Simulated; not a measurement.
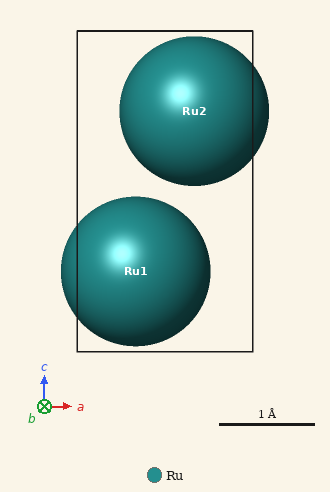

Fig. 1: The input geometry (spheres-only view of the cell of the calculation, along the b axis; atoms are numbered from 1 in the order of the input).

# Ru: geometry relaxation

System: Ru (2 atoms in the cell).
Method: DFT, PBEsol, plane waves, PAW.

The run did not end well. Figures and captions count atoms from 1; the log counts them from 0 in places.

Input:
```yaml
crystal:
  lattice:
    - [2.1352786393, 0.0, 0.0]
    - [-1.0676393196, 1.8492055458, 0.0]
    - [0.0, 0.0, 3.3741214379]
  atoms:
    - { symbol: Ru, position: [0.3333333333, 0.6666666667, 0.25] }
    - { symbol: Ru, position: [0.6666666667, 0.3333333333, 0.75] }
  symmetry: { detect: false }
kpoints:
  mp_grid: { grid: [18, 18, 10] }
scf:
  occupations: { method: fermi_dirac, width: 0.08 }
hamiltonian:
  xc: pbesol
  pseudopotentials: { kind: paw }
output:
  forces: true
  stress: true
relax:
  f_tol: 0.005
  max_steps: 30
  cell: { stress_tol: 0.53, fix: [volume] }
```

Launch command:
```bash
dft run input.yaml --threads 1 --pin off --max-ram 2048MiB --backend cpu --events-out ev --progress --plain --runs-dir out
```

Output:
```
the start keeps a symmetry that the run doesn't impose, so 2 atoms are moved at random by 1.00e-2 Å, to let the relaxation leave a saddle point. relax.escape_saddle: false keeps them in place
Engine: dft, aarch64-unknown-linux-gnu
Pseudopotentials: kind: paw
Pseudopotential: Ru, paw, valence charge 16, recommended cutoff 420 eV (normal), Ru.paw
Functional definition: PBEsol
  exchange = pbesol_x
  correlation = pbesol_c
Crystal: 2 atoms, lattice volume = 13.323 Å³
Basis set: ecut = 420 eV, 263 PW (Γ), exchange–correlation on 30×30×48 points (8 copies of the dense FFT grid, shifted against one another)
Bands: 20, of which v1, the nominal top of the filled ones, is band 16 counted from 1 (15 counted from 0)
Symmetry: 1 space group operations
k-points: 1624 of 3240 (time reversal used)
Non-local potential: Ru, projectors of the file, l = 0: 3, l = 1: 2, l = 2: 2, l = 3: 1
PAW form: soft (Blöchl's): semilocal exchange-correlation on the pseudo side does not see the compensation charge
PAW frozen core: Ru, regenerated for the run's functional, and the local potential with it (the file was generated under x = pbe(κ = 0.804, μ = 0.2195149727645171), c = pbe(β = 0.06672455060314922))
PAW one-centre angular grid: Ru, 590 points (default); XC on 64 Gauss nodes
Initial density: superposition of atomic densities (neutral atoms: chi_scale 0, normalization atom), corrected by the library's trained network
Initial wavefunctions: pseudopotential atomic-orbital guess
Functional: x = pbesol(κ = 0.804, μ = 0.12345679012345678), c = pbesol(β = 0.046)
SCF iter   1: F=—  HF=-12066.133463 eV  |F-HF|=—  |Δ(HF+E_count)|=         —  Δρ=3.56e0  dr2=8.33e2  ethr=1.77e-3  ⟨swp⟩=6.4  Hψ=210942  notcnv=0
preconditioner: auto → LDOS  [metal: Δε(μ)=0.003 eV  Ē_g=30.394 eV  σ=0.080 eV  W_gap=0.01  n_scr=2 (ndim 8)  ℏωp=53.8 eV  f_vac=0.284  D(μ)=0.59/eV (n_scr^D=2)  β→1.0]
SCF iter   2: F=—  HF=-11716.493678 eV  |F-HF|=—  |Δ(HF+E_count)|=    3.50e2  Δρ=1.68e0  dr2=2.24e2  ethr=1.77e-3  ⟨swp⟩=8.3  Hψ=219265  notcnv=0  defer=198
preconditioner: auto → none  [metal: Δε(μ)=0.001 eV  Ē_g=12.922 eV  σ=0.080 eV  W_gap=0.00  n_scr=2 (ndim 8)  ℏωp=40.7 eV  f_vac=0.000  D(μ)=1.53/eV (n_scr^D=22)  β→0.5]
SCF iter   3: F=—  HF=-11609.075541 eV  |F-HF|=—  |Δ(HF+E_count)|=    1.07e2  Δρ=2.29e-1  dr2=2.56e0  ethr=1.77e-3  ⟨swp⟩=7.7  Hψ=161480  notcnv=0  defer=137
SCF iter   4: F=—  HF=-11607.872645 eV  |F-HF|=—  |Δ(HF+E_count)|=    1.20e0  Δρ=5.75e-2  dr2=4.80e-1  ethr=1.77e-3  ⟨swp⟩=4.0  Hψ=86090  notcnv=0  defer=253
SCF iter   5: F=—  HF=-11607.806024 eV  |F-HF|=—  |Δ(HF+E_count)|=   6.66e-2  Δρ=3.62e-2  dr2=3.31e-1  ethr=1.50e-3  ⟨swp⟩=4.1  Hψ=72851  notcnv=0  defer=209
SCF iter   6: F=—  HF=-11607.715713 eV  |F-HF|=—  |Δ(HF+E_count)|=   9.03e-2  Δρ=9.15e-3  dr2=1.86e-2  ethr=1.04e-3  ⟨swp⟩=3.0  Hψ=55797  notcnv=0  defer=178
SCF iter   7: F=—  HF=-11607.710532 eV  |F-HF|=—  |Δ(HF+E_count)|=   5.18e-3  Δρ=1.18e-3  dr2=2.06e-4  ethr=5.81e-5  ⟨swp⟩=2.0  Hψ=51991  notcnv=0  defer=169
SCF iter   8: F=—  HF=-11607.710485 eV  |F-HF|=—  |Δ(HF+E_count)|=   4.71e-5  Δρ=2.47e-4  dr2=4.25e-6  ethr=6.45e-7  ⟨swp⟩=2.1  Hψ=49956  notcnv=0  defer=169
SCF iter   9: F=—  HF=-11607.710500 eV  |F-HF|=—  |Δ(HF+E_count)|=   1.44e-5  Δρ=4.36e-5  dr2=1.14e-7  ethr=1.33e-8  ⟨swp⟩=2.3  Hψ=57266  notcnv=0  defer=169
SCF iter  10: F=-11607.710500 eV  HF=-11607.710500 eV  |F-HF|=1.37e-9  |Δ(HF+E_count)|=   3.48e-8  Δρ=5.08e-6  dr2=1.89e-9  ethr=3.13e-10  ⟨swp⟩=5.0  Hψ=126186  notcnv=0
SCF 1 converged in 10 iterations: F = -11607.710500 eV  dr2 = 1.89e-9
  greatest PAW one-centre occupation: 1.021 electrons in one spin orbital (limit 2), on the Ru atom at site 1 (counted from 0), in its partial waves of l = 1
relax step   1: F+E_penalty+E_count = -11607.71049964 eV  Δ(F+E_penalty+E_count) = +0.000e0 eV  max|allowed force component| = 9.651e-1 eV/Å  Δτ_max = 0.0000 Å  P = +1122.723 GPa  Ω = 13.323 Å³  fix = [volume]  reactions: volume +1122.723 GPa  (10 SCF iters, dr2 threshold 1.00e-7 eV, accepted)
Initial density: handed on by an earlier stage of this run
Initial wavefunctions: those handed on with the density
iter 1 solved again at ethr=5.82e-6 eV; its pass at ethr=3.10e-3 eV (dr2=1.86e-3 eV) is discarded
SCF iter   1: F=—  HF=-11607.744234 eV  |F-HF|=—  |Δ(HF+E_count)|=         —  Δρ=4.18e-3  dr2=1.81e-3  ethr=5.82e-6  ⟨swp⟩=2.2  Hψ=201912  notcnv=0
```

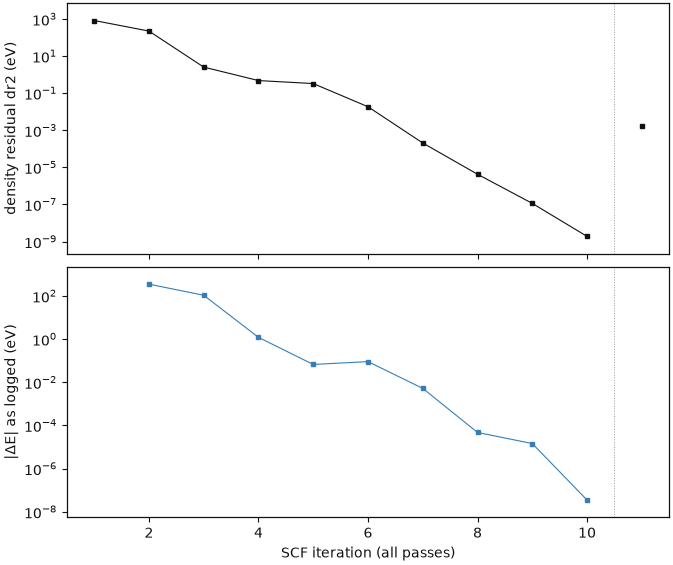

Fig. 2: Convergence of the self-consistent field: density residual dr2 and size of the energy change against the SCF iteration. Dotted lines part the SCF passes that the log prints in full.

```
preconditioner: auto → none  [metal: Δε(μ)=0.002 eV  Ē_g=30.541 eV  σ=0.080 eV  W_gap=0.00  n_scr=2 (ndim 8)  ℏωp=53.8 eV  f_vac=0.000  D(μ)=0.69/eV (n_scr^D=2)]
Step cancelled. What follows is not a result of the run: it is the report of the last solve that finished, which converged after 10 SCF iterations.
Free energy (F): -11607.710500 eV
Harris-Foulkes:  -11607.710500 eV  (|F-HF|=1.37e-9)
Internal energy: -11607.699818 eV  (E = F + TS)
E sigma→0 (E₀):  -11607.705159 eV
Entropy (-TS):   -0.010682 eV (-5.341 meV/atom)
Fermi energy:    52.498877 eV
--- Per-component energies (eV) ---
  E_band       = 701.892211
  E_kinetic    = 1151.730188
  E_local      = -1022.679660  (includes V_loc(G=0)·N_el)
  E_nonlocal   = 735.392007
  E_hartree    = 414.421940
  E_xc         = -409.417491
  E_vxc        = -517.821390  (∫ρ·V_xc dr)
  E_paw        = -6820.294758  (= ΣΔE_a)
  E_vpaw       = -473.571159  (= ΣTr[D̂ρ^β])
  E_aug_tail   = -0.000494  (compensation charges beyond the density's cutoff)
  E_ewald      = -5657.358141
  E_core_change = 0.506592  (= ΣΔE_core)
  E_smearing   = -0.010682  (= −TS)
  E_closure    = 0.000000  (closes the sum)
  Σ components = -11607.710500   (vs F -11607.710500, Δ=0.00e0)
--- Forces (eV/Å), atoms counted from 1 ---
  atom   1  Ru     0.03803445     0.71981124     0.96507224
  atom   2  Ru    -0.03803446    -0.71981128    -0.96507207
  max |Σ_I F_I| component: 1.70e-7 eV/Å
--- Stress (GPa, compression-positive) ---
     1105.711649       0.348139       0.012156
        0.348139    1091.853850       0.226521
        0.012156       0.226521    1170.604445
  P = ⅓ Tr σ = 1122.7233 GPa (11227.233 kbar)
--- Band table (eV; the first three rows and the last of 1624) ---
  k-point 0: bands = ["-25.4122", "-22.6179", "1.4486", "8.6567", "8.7440", "9.8872", "9.9424", "10.2782", "38.1438", "42.2836", "44.5648", "44.6646", "45.2913", "46.6311", "46.7572", "47.8497", "48.1916", "54.4731", "54.9523", "57.6590"]
  k-point 1: bands = ["-25.3549", "-22.7010", "1.6501", "8.6866", "8.7708", "9.8582", "9.9093", "10.0291", "38.2638", "42.4848", "44.4041", "44.4945", "45.2193", "46.4223", "46.5531", "48.2767", "48.6170", "54.6426", "55.0860", "57.1142"]
  k-point 2: bands = ["-25.1860", "-22.9366", "2.2351", "8.7739", "8.8484", "9.3234", "9.7746", "9.8140", "38.6186", "42.8030", "44.1269", "44.1877", "45.2802", "45.9005", "46.0344", "49.3355", "49.6701", "54.9824", "55.3222", "55.7209"]
  k-point 1623: bands = ["-22.5182", "-22.4950", "1.9991", "2.0227", "7.8142", "7.8693", "8.0306", "8.0577", "37.8056", "37.8703", "39.8253", "39.9209", "49.0076", "49.1630", "54.5070", "54.5230", "57.1617", "57.1998", "61.7804", "61.8948"]
End of that report.
Error: SIGTERM received: cancelled by the caller after 1 completed SCF iterations
```

What the run reported:

| quantity | value |
| --- | --- |
| outcome | stopped at the time limit |
| space group (tolerance 0.01 Å) | P6₃/mmc (194) |
| hardware | 1 thread of Arm Neoverse N1, 98 GiB of memory available, shared host |
| wall time | 2.7 min |
| peak memory | 0.81 GiB |

Diagnosis:

Settings chosen away from the usual ones: crystal.symmetry = {"detect": false}. The run was cut off by its time limit, so the output is incomplete. Notes on the run: cancelled by the caller after 1 completed SCF iterations.
